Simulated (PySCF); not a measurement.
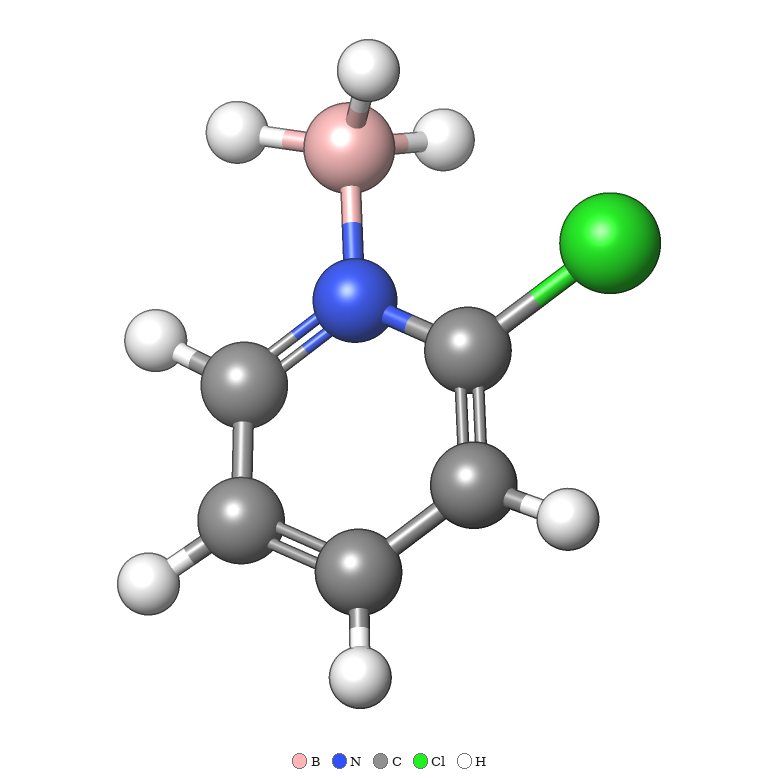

The computed structure is the end point of a GFN2-xTB optimisation. No frequency run is at hand to confirm it as a minimum. Method: PBE0/def2-SVPD, gas phase (PySCF 2.14.0). Excitations: vertical, linear response.

Computed properties:

The species is C5H7BClN (`[BH3-][n+]1ccccc1Cl`).
- dipole moment: 6.62 D
- HOMO energy (Kohn–Sham orbital): −7.44 eV
- LUMO energy (Kohn–Sham orbital): −2.14 eV
- HOMO–LUMO gap: 5.30 eV
- mean static polarisability: 97.3 bohr³
- lowest vertical singlet excitation: 4.43 eV
- its oscillator strength: 0.002
- brightest of the 8 lowest singlets: 6.08 eV
- its oscillator strength: 0.22

The geometry is semi-empirical. Around B such bond lengths and angles can be off by a tenth of an ångström or more and by several degrees, and values that hang on the shape move with them.

Run time: the TDDFT PBE0/def2-SVPD run behind this (15 atoms in its input) needed 50 s (wall time) on one thread (processor not recorded).
